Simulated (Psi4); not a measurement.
# CCSD(T)/cc-pVDZ (ints tolerance 1e-12, sweep point 6) run of NOF (nitrosyl fluoride)

What is the vertical ionisation energy of NOF (nitrosyl fluoride) at CCSD(T)/cc-pVDZ (ints tolerance 1e-12, sweep point 6)? 

The results are computed with Psi4 1.11.

4 further runs of the same task are left out: 4 set aside as unsound or not needed.

### 1 The structure to begin with

NOF has 3 atoms, charge 0, and is taken as a singlet. As SMILES, `O=NF`. The coordinates come from a PBE0-D4/def2-TZVP relaxation.

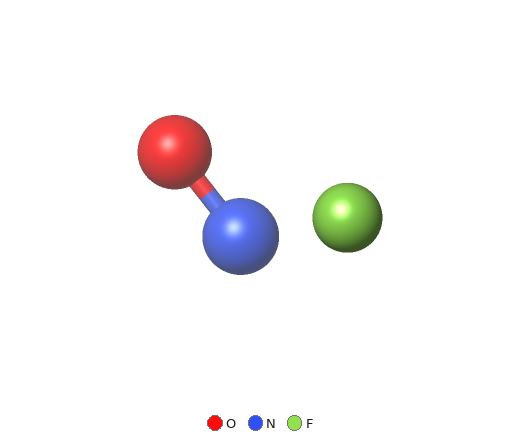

Viewed from a chosen angle; oxygen red, nitrogen blue, fluorine green.

### 2 A single-point energy at CCSD(T)/cc-pVDZ (ints tolerance 1e-12, sweep point 6)

input.in reads:

```
memory 1600 mb

molecule {
  0 1
  O      0.868350     0.242970     0.504740
  N      0.148930    -0.482540     0.029910
  F     -1.017290     0.239580    -0.534650
  symmetry c1
}

set reference rhf
set puream true
set scf_type direct
set num_frozen_docc 3
set ints_tolerance 1e-12
set maxiter 60

energy('ccsd(t)/cc-pVDZ')
print_variables()
```

On the command line:

```sh
$ psi4 -n 1 input.in input.out
```

input.out:

```text
[...]
  Running in c1 symmetry.
[...]
  Nuclear repulsion =   66.472921694977643
[...]
  Multiplicity = 1
[...]
  Nalpha       = 12
  Nbeta        = 12
[...]
    Number of basis functions: 42
[...]
   @DF-RHF iter   1:  -228.55163733217250   -6.86696e-01   1.10046e-02 DIIS/ADIIS
[...]
   @RHF iter  22:  -228.63539310124847   -1.93268e-12   9.62437e-09 DIIS
[...]
    Orbital Energies [Eh]
    ---------------------
    Doubly Occupied:
       1A    -26.299711     2A    -20.737053     3A    -15.859338
       4A     -1.710723     5A     -1.559135     6A     -0.986646
       7A     -0.804330     8A     -0.782308     9A     -0.743031
      10A     -0.621019    11A     -0.613486    12A     -0.505792
[...]
  @RHF Final Energy:  -228.63539310124847
   => Energetics <=
    Nuclear Repulsion Energy =             66.4729216949776429
    One-Electron Energy =                -447.7714874862685974
    Two-Electron Energy =                 152.6631726900425008
    Total Energy =                       -228.6353931012484679
[...]
 Multipole Moments:
 ------------------------------------------------------------------------------------
     Multipole            Electronic (a.u.)      Nuclear  (a.u.)        Total (a.u.)
 ------------------------------------------------------------------------------------
 L = 1.  Multiply by 2.5417464519 to convert [e a0] to [Debye]
 Dipole X            :         -0.4360085            1.0164658            0.5804573
 Dipole Y            :         -0.0951715           -0.1919967           -0.2871681
 Dipole Z            :          0.0000000           -0.0000000            0.0000000
 Magnitude           :                                                    0.6476081
[...]
      * MP2 total energy                      = -229.181828558043236
[...]
      * CCSD total energy                     = -229.182896538925178
[...]
      * CCSD(T) total energy                  = -229.202521754953125
[...]
```

Wall time 8.1 s (1 thread of Intel Xeon at 2.70GHz, shared host); peak memory 0.21 GiB.

### 3 The doublet cation at the same level

job.dat reads:

```
memory 1.6 GB

molecule system {
  1 2
  O      0.868350     0.242970     0.504740
  N      0.148930    -0.482540     0.029910
  F     -1.017290     0.239580    -0.534650
  symmetry c1
}

set basis cc-pVDZ
set reference uhf
set puream true
set scf_type direct
set num_frozen_docc 3
set ints_tolerance 1e-12
set maxiter 100

energy("ccsd(t)")
```

On the command line:

```sh
$ psi4 job.dat job.out -n 1
```

job.out:

```text
[...]
  Running in c1 symmetry.
[...]
  Nuclear repulsion =   66.472921694977643
[...]
  Multiplicity = 2
[...]
  Nalpha       = 12
  Nbeta        = 11
[...]
    Number of basis functions: 42
[...]
   @DF-UHF iter   1:  -227.95779890561158   -9.28572e-02   1.54771e-02 DIIS/ADIIS
[...]
   @UHF iter  40:  -228.20759645882958   -1.08002e-12   6.04901e-09 DIIS
[...]
   @S^2 Observed:                1.020864319E+00
[...]
    Orbital Energies [Eh]
    ---------------------
    Alpha Occupied:
       1A    -26.744887     2A    -21.218268     3A    -16.218169
       4A     -2.137110     5A     -2.007384     6A     -1.393447
       7A     -1.251680     8A     -1.197183     9A     -1.162292
      10A     -1.043124    11A     -1.040019    12A     -0.973737
    Alpha Virtual:
      13A     -0.282306    14A     -0.149500    15A      0.192447
      16A      0.562817    17A      0.575944    18A      0.580429
      19A      0.679610    20A      0.724364    21A      0.780030
      22A      0.803154    23A      1.105249    24A      1.155234
      25A      1.180255    26A      1.533351    27A      1.549089
[...]
  @UHF Final Energy:  -228.20759645882958
   => Energetics <=
    Nuclear Repulsion Energy =             66.4729216949776429
    One-Electron Energy =                -438.2247648895740895
    Two-Electron Energy =                 143.5442467357668761
    Total Energy =                       -228.2075964588295847
  UHF NO Occupations:
  HONO-2 :   10  A 1.9504870
  HONO-1 :   11  A 1.9127272
[...]
 Multipole Moments:
 ------------------------------------------------------------------------------------
     Multipole            Electronic (a.u.)      Nuclear  (a.u.)        Total (a.u.)
 ------------------------------------------------------------------------------------
 L = 1.  Multiply by 2.5417464519 to convert [e a0] to [Debye]
 Dipole X            :         -0.2735452            1.0164658            0.7429206
 Dipole Y            :         -0.0341702           -0.1919967           -0.2261669
 Dipole Z            :          0.0000000           -0.0000000            0.0000000
 Magnitude           :                                                    0.7765839
[...]
      * MP2 total energy                      = -228.688619080181581
[...]
      * CCSD total energy                     = -228.728912344601355
[...]
      * CCSD(T) total energy                     = -228.748039118116566
[...]
```

It took 16 s on 1 thread of Intel Xeon at 2.70GHz, shared host; peak memory 0.22 GiB.

### 4 Summary of results

At CCSD(T)/cc-pVDZ (ints tolerance 1e-12, sweep point 6), 3 core orbitals frozen:

| quantity | value |
| --- | --- |
| singlet NOF: total energy | -229.20252 Eh |
| singlet NOF: HOMO energy (Hartree–Fock orbitals) | -13.76 eV |
| singlet NOF: LUMO energy (Hartree–Fock orbitals) | 1.85 eV |
| singlet NOF: HOMO–LUMO gap (Hartree–Fock orbitals) | 15.62 eV |
| singlet NOF: correlation energy (3 core orbitals frozen) | -567.1 mEh |
| singlet NOF: (T) correction | -19.63 mEh |
| singlet NOF: T1 diagnostic | 0.021 |
| doublet cation: total energy | -228.74804 Eh |
| doublet cation: HOMO energy (Hartree–Fock orbitals) (highest over α and β) | -26.50 eV |
| doublet cation: LUMO energy (Hartree–Fock orbitals) (lowest over α and β) | -9.71 eV |
| doublet cation: correlation energy (3 core orbitals frozen) | -540.4 mEh |
| doublet cation: (T) correction | -19.13 mEh |
| doublet cation: ⟨S²⟩ of the reference determinant | 1.021 |
| doublet cation: T1 diagnostic | 0.075 |
| vertical ionisation energy (to the doublet cation) | 12.367 eV |

What this shows: The vertical ionisation energy comes to 12.37 eV (1193 kJ/mol). The T1 diagnostic (singlet NOF) of 0.021 is above the customary mark for such species, so a single reference may not serve. The triples (singlet NOF) make up 3.5 % of the correlation energy. ⟨S²⟩ (doublet cation) is 1.02 where a pure doublet has 0.75: the reference is spin-contaminated. The T1 diagnostic (doublet cation) of 0.075 is above the customary mark for such species, so a single reference may not serve. The triples (doublet cation) make up 3.5 % of the correlation energy.
